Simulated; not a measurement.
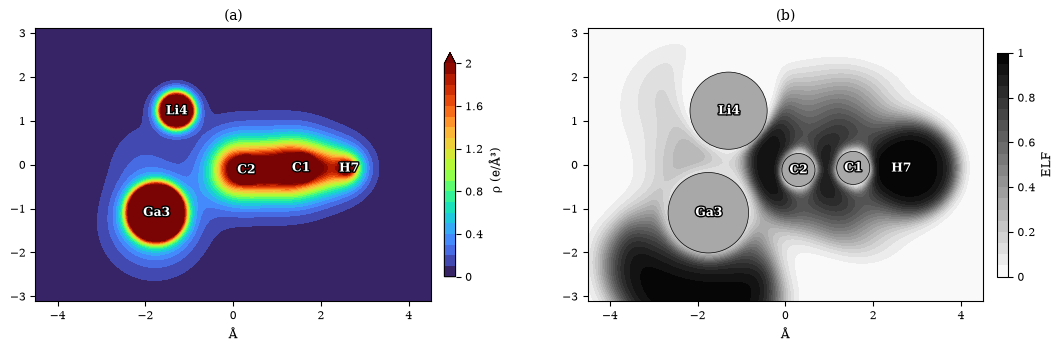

Figure 1: C₂H₃GaLi (charge −1). (a) electron density; (b) electron localisation function on the plane of atoms C2, Ga3 and Li4. Grey discs cover the atomic cores in the ELF map.

Geometry: PBE-D3(BJ)/def2-SVPD.

Level of theory: isolated molecule in a Gaussian basis; Kohn-Sham density functional theory, functional PBE0.

Input

```
crystal:
  periodic: [false, false, false]
  atoms:
    - {symbol: C, position_ang: [-1.120927, -2.017168, 0.353243]}
    - {symbol: C, position_ang: [-0.419512, -0.987235, 0.277981]}
    - {symbol: Ga, position_ang: [0.291751, 0.998217, -0.567045]}
    - {symbol: Li, position_ang: [1.174496, -0.130415, 1.320660]}
    - {symbol: H, position_ang: [0.416416, 1.511365, 1.186125]}
    - {symbol: H, position_ang: [1.971521, 0.349212, -0.235905]}
    - {symbol: H, position_ang: [-1.754396, -2.894506, 0.378091]}
basis:
  gaussian:
    orbitals: def2-TZVPD
total_charge: -1
hamiltonian:
  xc: pbe0
output: {forces: true, orbitals: {seedname: orbitals}}
```

Launched as:

```sh
dft run input.yaml --threads 2 --pin off --max-ram 4350MiB --events-out events.jsonl --progress --plain --runs-dir runs
```

> Read the bonding off the picture.

- The plane passes through C, Ga, Li and H nuclei.
- C–C (1.25 Å): ρ is about 2.6 e/Å³ halfway; the ELF peaks at about 0.85 between the atoms (a multiple bond).
- C–Li (2.09 Å): ρ at the midpoint is about 0.34 e/Å³; the ELF peaks at about 0.95 in the valence shell of C, 0.8 Å from its nucleus, and is about 0.85 at the midpoint.
- C–Ga (2.27 Å): ρ at the midpoint is about 0.4 e/Å³; the ELF peaks at about 0.95 in the valence shell of C, 0.7 Å from its nucleus, and is about 0.45 at the midpoint.
- Li–Ga (2.37 Å): ρ is about 0.2 e/Å³ halfway; the ELF is about 0.15 at the midpoint.
- C–H (1.08 Å): the density is about 2 e/Å³ at the midpoint; the ELF climbs to about 1 towards the hydrogen, as it does in any bond to H: a covalent bond by its length.

Cost: the run behind this (7 atoms in its input) took 3.9 s of wall time on 2 threads of Arm Neoverse V2. The host was shared with other jobs. The program was a development build.
